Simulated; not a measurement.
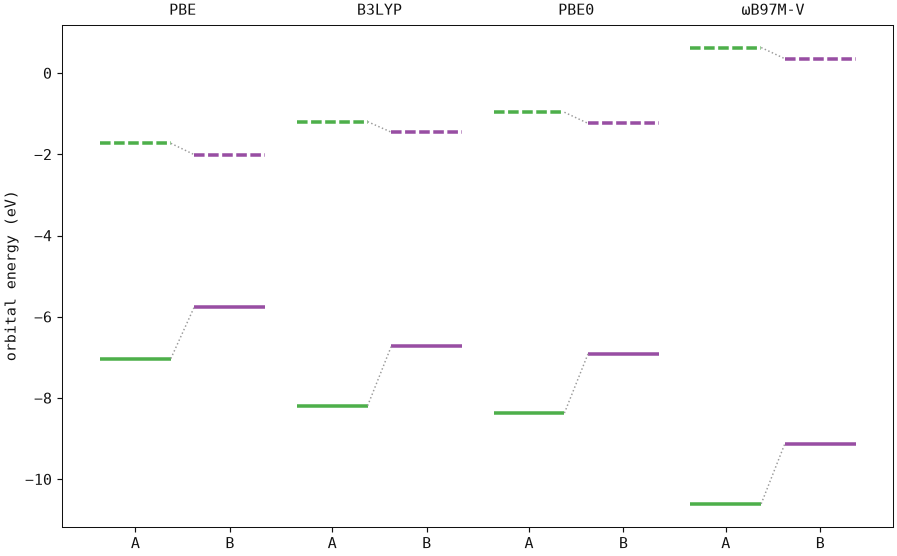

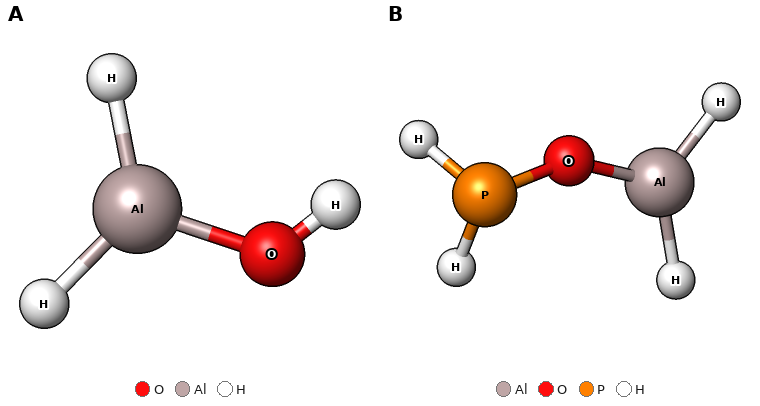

One change: A, AlH₃O (SMILES [OH][AlH2]), becomes B, AlPH₄O (SMILES [AlH2][O]P). H on O is replaced by PH₂. HOMO (solid) and LUMO (dashed) computed in def2-TZVPP at PBE0-D4/def2-TZVP geometries, both minima by their frequencies, gas phase. Empty levels above zero depend strongly on the basis.

What does the change do to HOMO and LUMO?

Answer. PBE: the HOMO rises by 1.28 eV, the LUMO falls by 0.28 eV, and the separation goes from 5.30 to 3.74 eV. B3LYP: the HOMO rises by 1.46 eV, the LUMO falls by 0.26 eV, and the separation goes from 7.00 to 5.28 eV. PBE0: the HOMO rises by 1.46 eV, the LUMO falls by 0.27 eV, and the separation goes from 7.41 to 5.68 eV. ωB97M-V: the HOMO rises by 1.48 eV, the LUMO falls by 0.27 eV, and the separation goes from 11.24 to 9.48 eV.

Do the functionals agree on the effect?

Answer. They agree on the direction for both levels; the HOMO shift lies between 1.28 and 1.48 eV and the LUMO shift between −0.28 and −0.26 eV, while the separations themselves differ by up to 5.9 eV between functionals.
